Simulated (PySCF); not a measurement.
# BClH5PSi: the cost of one run

Computed with PySCF 2.14.0, with density-fitted response routines of our own, on a single molecule in the gas phase. Atoms are numbered from 0 throughout.

## Step 1: The molecule as given

9 atoms, charge 0, multiplicity 1; geometry from: GFN2-xTB. The atoms were then displaced at random by about 0.01 Å, so the start is not that level's minimum.

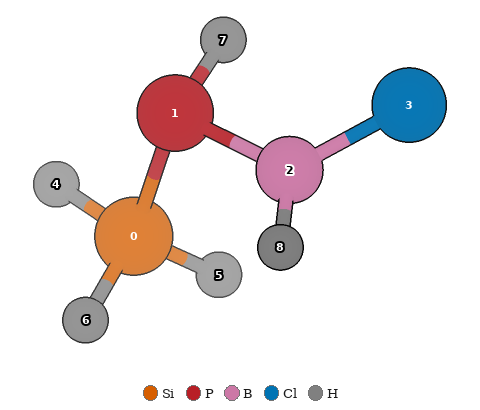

As it starts; silicon orange, phosphorus red, boron pink, chlorine blue, hydrogen grey, atoms numbered.

## Step 2: Geometry optimisation at PBE0-D3(BJ)/def2-SVP

The job: settings as JSON, then the geometry in Å.

```
{"job": {"xc": "PBE0", "basis": "def2-SVP", "d3": "d3bj", "grid": 1, "shake": 0.01, "kind": "geom"}, "charge": 0, "multiplicity": 1}
Si    -1.476500    -0.107870    -0.201760
P      0.365650     1.088110     0.110460
B      1.581660    -0.193340     0.626580
Cl     3.083950    -0.431400    -0.226830
H     -2.403750     0.835420    -0.896890
H     -1.325040    -1.285990    -1.021130
H     -1.968230    -0.448840     1.125380
H      0.768690     1.311790    -1.199410
H      1.431370    -0.785040     1.649870
```

Run with:

```
$ OMP_NUM_THREADS=1 python probes_run.py task.json out
```

This one command runs all jobs of the session in turn.

**Question.** How long does this first job take on 1 thread of Arm Neoverse V1, shared host, and how much memory does it need?

About 18 s, with a peak of 0.38 GiB.
